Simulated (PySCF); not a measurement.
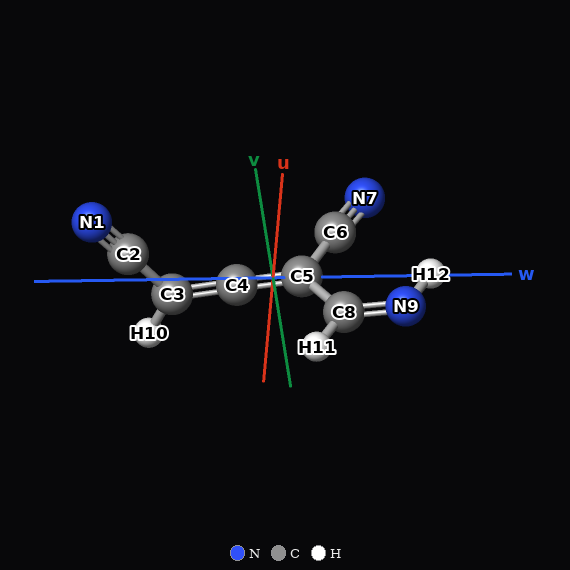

The lines u, v and w are the principal axes of the static dipole polarisability. Computed geometry: GFN2-xTB optimisation. No frequency run is at hand to confirm it as a minimum. Level of theory: PBE0/def2-SVPD (PySCF 2.14.0).

Question: Along which axis is the molecule most polarisable, and along which least?

Answer: Most along w (close to the long direction N1···N9), least along u.

Question: Give the three principal values.

Answer: u 59.9, v 73.4, w 146.8 bohr³; mean 93.4, anisotropy 81.0 bohr³.

Cost: the TDDFT PBE0/def2-SVPD run behind this (12 atoms in its input) took 22 s of wall time on one thread of Arm Neoverse V2, with a peak memory of 0.84 GiB. The host was shared with other jobs.
